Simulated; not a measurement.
**Cl$_{2}$FHSi···H$_{2}$O: density, localisation and related maps**

Input

```
crystal:
  periodic: [false, false, false]
  atoms:
    - {symbol: Si, position_ang: [-1.032570, -0.399952, -0.695523]}
    - {symbol: O, position_ang: [1.865981, 0.589915, 0.860818]}
    - {symbol: Cl, position_ang: [0.414513, -1.119025, -1.899649]}
    - {symbol: Cl, position_ang: [-1.060995, -1.365626, 1.087651]}
    - {symbol: H, position_ang: [-2.343445, -0.536066, -1.341594]}
    - {symbol: H, position_ang: [1.349249, 1.378379, 0.676735]}
    - {symbol: F, position_ang: [-0.780466, 1.143633, -0.423902]}
    - {symbol: H, position_ang: [1.587632, 0.308842, 1.735465]}
basis:
  gaussian: {orbitals: def2-TZVPP}
hamiltonian: {xc: pbe0, dispersion: d4}
output: {orbitals: {seedname: orbitals}}
```

Command:

```sh
dft run in.yaml --threads 4 --pin off --events-out ev --progress --plain --max-ram 9574MiB
```

The product side of a reaction path; geometry: PBE0-D4/def2-TZVP.

The calculation used an electronic-structure code, RKS PBE0-D4/def2-TZVPP.

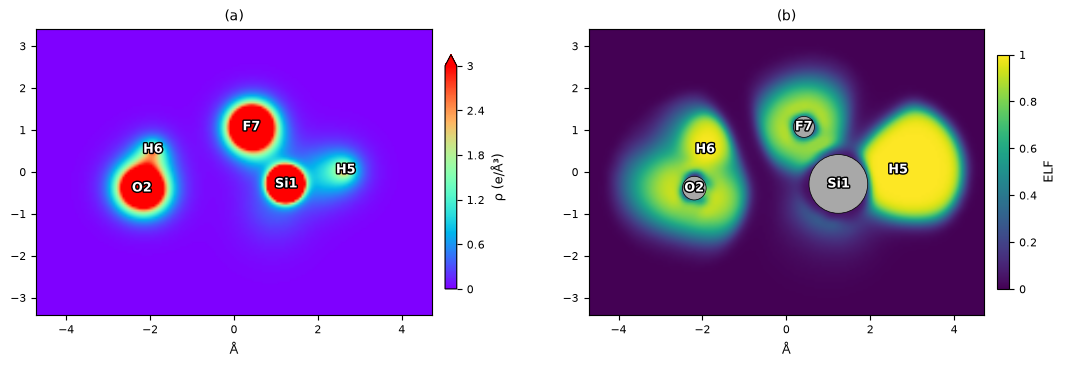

Figure 1. (a) total electron density; (b) electron localisation function on the plane of atoms H5, Si1 and F7. Grey discs cover the atomic cores in the ELF map.

Q: Read the bonding off the picture.

A: Atoms in the plane: Si, O, H and F. F7···H6 (2.41 Å): the density falls to about 0.05 e/Å³ on the way; the ELF dips to about 0 between them (a closed-shell contact with the geometry of a hydrogen bond). Si–F (1.59 Å): ρ at the midpoint is about 1.2 e/Å³; the ELF peaks at about 0.85 in the valence shell of F, 0.6 Å from its nucleus, and is about 0.45 at the midpoint. O–H (0.96 Å): ρ is about 3.8 e/Å³ halfway; the ELF climbs to about 1 towards the hydrogen, as it does in any bond to H; an ordinary covalent bond to hydrogen. Si–H (1.47 Å): the density is about 0.89 e/Å³ at the midpoint; the ELF climbs to about 1 towards the hydrogen. The ELF also peaks beside O2 and F7, away from the bonds: lone-pair regions.

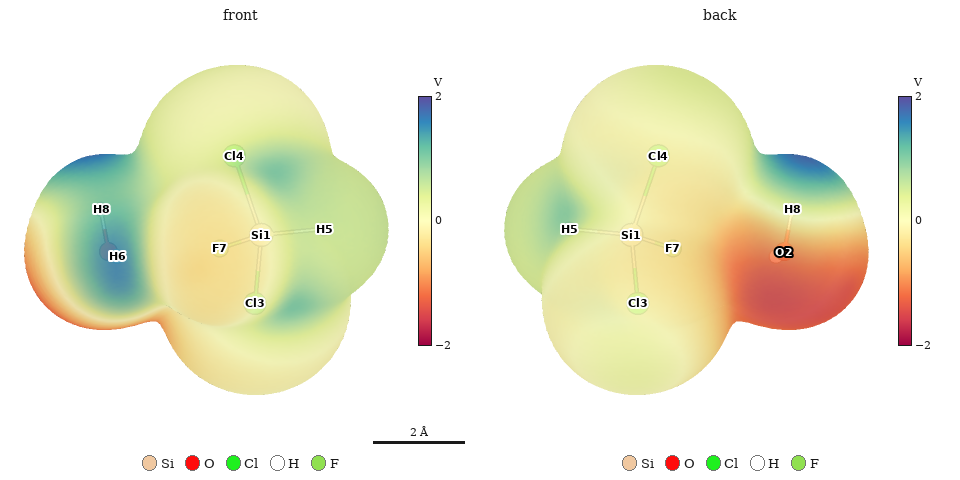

Figure 2. The electrostatic potential painted on the density surface at 0.001 e/bohr³, seen from the front and from behind; red is negative and blue positive.

Q: Which sites attract a positive test charge, and which a negative one?

A: A positive charge is drawn to the negative regions and a negative charge to the positive ones. The most negative region (about −1.5 V, or −35 kcal/mol for a unit charge) lies over O2, the most positive (about +1.7 V, or +39 kcal/mol for a unit charge) over H8. Cl3 shows a σ-hole: about +0.2 V at the tip opposite its bond, against about −0.3 V, or −7 kcal/mol for a unit charge on its flanks. O2 is a likely acceptor of a hydrogen bond.

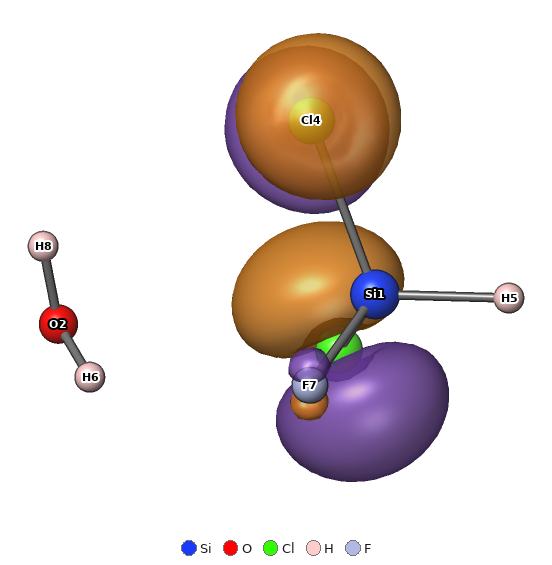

Figure 3. The HOMO−1 at ±0.15 Å⁻³ᐟ² (orange and purple are the two phases), seen at a tilt.

Q: Where does this orbital lie, and at what energy?

A: By Hirshfeld shares it lies mainly on Cl3 (about 55 %) and Cl4 (about 40 %); largely a combination of lone pairs on Cl3 and Cl4. Its energy is −9.62 eV.

Cost: the PBE0-D4/def2-TZVPP run behind this (8 atoms in its input) needed 4.2 s on 4 threads of Intel Xeon at 2.7 GHz. The host was shared, so the time is rough. The program was a development build.
